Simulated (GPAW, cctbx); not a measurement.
# Bonding in (GaAs)3(GaP)3 as X-rays see it

Question: by how much does bonding change the X-ray structure factors of (GaAs)3(GaP)3, and what does a routine refinement make of it?

The cell is a (GaAs)3(GaP)3 superlattice along [001] of the zinc-blende type, started at the mean lattice constant and relaxed freely, with no substrate. All numbers below are calculated.

## Step 1: Relax the structure

The density hangs on the geometry, so cell and atoms are relaxed first, with the symmetry held. The cutoff is set higher than for the density because stress converges slowly with plane waves.

Settings: GPAW 26.7.0, PBE, 570 eV, 6×6×2 k-points (along the axes of the calculation cell), Fermi–Dirac width 0.05 eV, BFGS to 0.03 eV/Å.

```text
cell
1.0
     3.981011178    0.000000000    0.000000000
     0.000000000    3.981011178    0.000000000
     0.000000000    0.000000000   16.890000000
Ga As P
6 3 3
Direct
0.500000000 0.000000000 0.750000000
0.000000000 0.500000000 0.916666667
0.500000000 0.000000000 0.083333333
0.000000000 0.500000000 0.250000000
0.500000000 0.000000000 0.416666667
0.000000000 0.500000000 0.583333333
0.000000000 0.000000000 0.833333333
0.500000000 0.500000000 0.000000000
0.000000000 0.000000000 0.166666667
0.500000000 0.500000000 0.333333333
0.000000000 0.000000000 0.500000000
0.500000000 0.500000000 0.666666667
```

```console
$ OMP_NUM_THREADS=1 mpirun -n 4 gpaw python run.py > gpaw.log
```

```text
BFGS:    0      -51.756081        0.730823
BFGS:    1      -51.771137        0.600681
BFGS:    2      -51.816330        0.341610
BFGS:    3      -51.825407        0.337043
...
BFGS:    7      -51.885762        0.100553
BFGS:    8      -51.887032        0.054441
BFGS:    9      -51.887341        0.026601
cell  4.0024 4.0024 16.9620  90.00 90.00 90.00
volume 271.713 A^3, largest force 0.024 eV/A, largest stress 0.19 GPa
```

After 9 steps the volume has changed by +1.5 % and the energy by -0.131 eV; the largest stress left is 0.19 GPa. It took 9.1 min on 4 cores of Arm Neoverse N1 (shared host), peak memory 1.5 GiB.

Relaxed structure: P-4m2 (no. 115), a = 4.0024 Å, b = 4.0024 Å, c = 16.9620 Å, α = 90.00°, β = 90.00°, γ = 90.00°.

```csv
atom,mult.,x,y,z
As1,2,0,0,0.8274
As2,1,1/2,1/2,0
Ga1,2,1/2,0,0.7413
Ga2,2,0,1/2,0.9136
Ga3,2,1/2,0,0.4197
P1,2,1/2,1/2,0.3392
P2,1,0,0,1/2
```

## Step 2: The all-electron density

X-rays see the whole electron density, so the PAW density is rebuilt with its core regions. Subtracting spherical free atoms from the same code cancels the cores and leaves the deformation density Δρ, the part due to bonding.

Settings: PBE, 450 eV, 6×6×2 k-points (along the axes of the calculation cell), Fermi–Dirac width 0.05 eV; primitive cell of 12 atoms.

```console
$ OMP_NUM_THREADS=1 mpirun -n 4 gpaw python run.py > gpaw.log
```

```text
|iter:   1|       0s |  -52.646218 | -0.46 |       |
|iter:   2|       3s |  -52.501359 | -2.20 | -0.86 |
|iter:   3|       5s |  -52.148153 | -1.77 | -0.90 |
...
|iter:   9|      21s |  -51.883424c| -5.75 | -3.21 |
|iter:  10|      24s |  -51.883417c| -6.54 | -3.83 |
|iter:  11|      26s |  -51.883417c| -7.90c| -4.27c|
```

```text
grid (40, 40, 168)  electrons 330.000  moved by bonding 2.846 e
deformation density beyond 0.5 A of the nuclei: max 0.148, min -0.078 e/A^3
atom        x       y       z   Voronoi charge  moment
As1    0.0000  0.0000  0.8274     -0.146       0.00
As2    0.5000  0.5000  0.0000     -0.143       0.00
As3    0.0000  0.0000  0.1726     -0.146       0.00
Ga4    0.5000  0.0000  0.7413      0.167       0.00
Ga5    0.0000  0.5000  0.9136      0.144       0.00
Ga6    0.5000  0.0000  0.0864      0.144       0.00
Ga7    0.0000  0.5000  0.2587      0.167       0.00
Ga8    0.5000  0.0000  0.4197      0.191       0.00
Ga9    0.0000  0.5000  0.5803      0.191       0.00
P 10   0.5000  0.5000  0.3392     -0.189       0.00
P 11   0.0000  0.0000  0.5000     -0.192       0.00
P 12   0.5000  0.5000  0.6608     -0.189       0.00
mean inner potential of superposed free atoms 14.299 V
total magnetic moment 0.000 muB
```

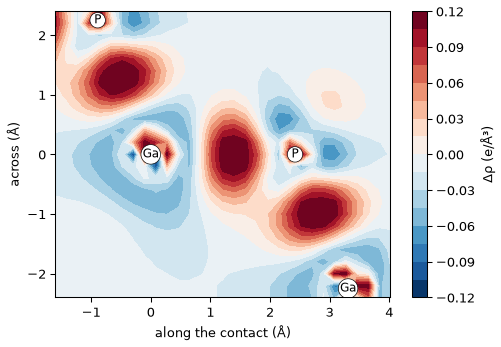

Deformation density in a plane through the shortest contact of the Ga atom at the origin; red gains electrons, blue loses them.

P gains most (-0.19 e) and Ga loses most (+0.17 e), in averages over each element's sites, as electronegativity suggests. Such charges fall far short of formal ones, since overlapping free atoms already put density on their neighbours. Along the shortest contact from the Ga atom at the map's origin, Ga–P at 2.42 Å, Δρ is +0.13 e/Å³ at the midpoint and highest, +0.15, 1.39 Å from Ga (points within 0.5 Å of a nucleus left out): a bond charge, the mark of covalency, pulled towards P. At the midpoints of other shortest contacts it is +0.12 (As–Ga, 2.48 Å) e/Å³. Point values carry grid noise of about 0.01 e/Å³. The run needed 11 iterations, 40 s.

## Step 3: Structure factors

The Fourier components of Δρ, added to those of the free atoms, give the static X-ray structure factors; the Mott–Bethe relation turns them into the Fourier components V of the potential that fast electrons feel.

```text
static structure factors of the conventional cell: F in electrons, V (Mott-Bethe) in volts
   h  k  l      d  |F| table  |F| free   |F| DFT   change   |V| free  |V| DFT  change %
   0  0  1 16.9620    28.256    28.264    28.263   -0.000     0.318    0.320      0.7
   0  0  2  8.4810     1.876     1.875     1.875   -0.000     0.023    0.024      1.5
   0  0  3  5.6540    14.337    14.324    14.330    0.006     0.183    0.179     -1.9
   0  0  4  4.2405     3.612     3.609     3.613    0.004     0.048    0.047     -2.4
   1  0  0  4.0024    17.028    17.020    16.997   -0.023     0.265    0.271      2.4
   1  0  1  3.8954     1.126     1.126     1.124   -0.002     0.018    0.019        -
   1  0  2  3.6196    39.692    39.690    39.692    0.002     0.756    0.755     -0.1
   0  0  5  3.3924    26.275    26.267    26.352    0.085     0.399    0.383     -4.1
   1  0  3  3.2667   198.393   198.569   199.406    0.838     6.426    6.261     -2.6
   1  0  4  2.9107    27.337    27.330    27.207   -0.123     0.440    0.448      1.7
   1  1  0  2.8301    40.447    40.330    39.697   -0.633     0.226    0.311     37.9
   0  0  6  2.8270    38.876    38.760    38.153   -0.607     0.197    0.279     41.5
   1  1  1  2.7915    33.810    33.806    33.710   -0.096     0.484    0.497      2.6
   1  1  2  2.6846     2.213     2.212     2.206   -0.006     0.033    0.033      2.2
```

The largest X-ray change is +0.84 e on 103, 0.4 % of |F|. For electrons V goes as (Z − F)/g², so a change of F counts against Z − F, which is small at low angle and wherever the atoms' terms cancel: |V| of 006 moves by +41.5 % (0.20 to 0.28 V) against -1.6 % in |F|. The last three rows still change by up to 0.61 e; the table stops while the angles are still low. The tabulated Hartree–Fock atoms differ from the free DFT atoms by up to 0.18 e, so the choice of reference atom matters too.

## Step 4: What a spherical-atom refinement makes of it

Routine crystallography fits spherical atoms. To see the bias, intensities are simulated from tabulated atoms plus the DFT change ΔF, so that bonding alone can misfit (12450 reflections of the full sphere, merged to the counts below, to 0.45 Å, 0.5 % proportional noise plus counting noise, assumed isotropic U as listed, Δρ smeared by the mean U) and refined with cctbx over different ranges.

| range | data | R1 | GooF | U As1 (true 0.0063) | U As2 (true 0.0063) | U Ga1 (true 0.0065) | U Ga2 (true 0.0065) | largest shift (Å) | Δρ max, min (e/Å³) |
| --- | --- | --- | --- | --- | --- | --- | --- | --- | --- |
| all data | 1829 | 0.0094 | 0.96 | 0.0063 | 0.0063 | 0.0065 | 0.0065 | 0.0003 | 0.36, -0.31 |
| low resolution, d > 0.84 | 322 | 0.0065 | 1.07 | 0.0062 | 0.0061 | 0.0063 | 0.0064 | 0.0002 | 0.14, -0.17 |
| high order, d < 0.75 | 1391 | 0.0114 | 0.94 | 0.0063 | 0.0063 | 0.0065 | 0.0065 | 0.0005 | 0.34, -0.38 |
| occupancies free, d > 0.7 | 530 | 0.0067 | 1.02 | 0.0063 | 0.0063 | 0.0064 | 0.0064 | 0.0005 | 0.18, -0.20 |

With all data GooF is 0.96, so at this noise the bonding hardly shows; the top residual peak lies 0.58 Å from P and 2.15 Å from Ga. No U is off by more than 3 s.u. at low resolution. With As1 held at 1 and the scale free, the other occupancies refine to As2 1.000(0.002), Ga1 0.998(0.002), Ga2 0.997(0.002) and Ga3 0.998(0.002), within three s.u. of full.

## Step 5: Answer

Bonding moves 2.85 e in the primitive cell of (GaAs)3(GaP)3 and changes the structure factors of the conventional cell in the table above by at most 0.84 e (103, 0.4 %), and among reflections above 2 % of the strongest by up to 1.6 % (110). The shortest bond, Ga–P, has Δρ = +0.13 e/Å³ at its midpoint, a covalent bond charge. With all data GooF is 0.96, so at this noise the bonding hardly shows. Limits: static density, frozen cores, no spin–orbit coupling.

[Outputs are excerpts: Python notices, other lines and further rows are left out; steps that failed or that the build refused (PBEsol, TPSS) are not shown.]

[Logs are printed without paths, hosts, clocks, repeated set-up lines and the standing remarks that a program may print on its own settings, such as how far it seeks lower states.]
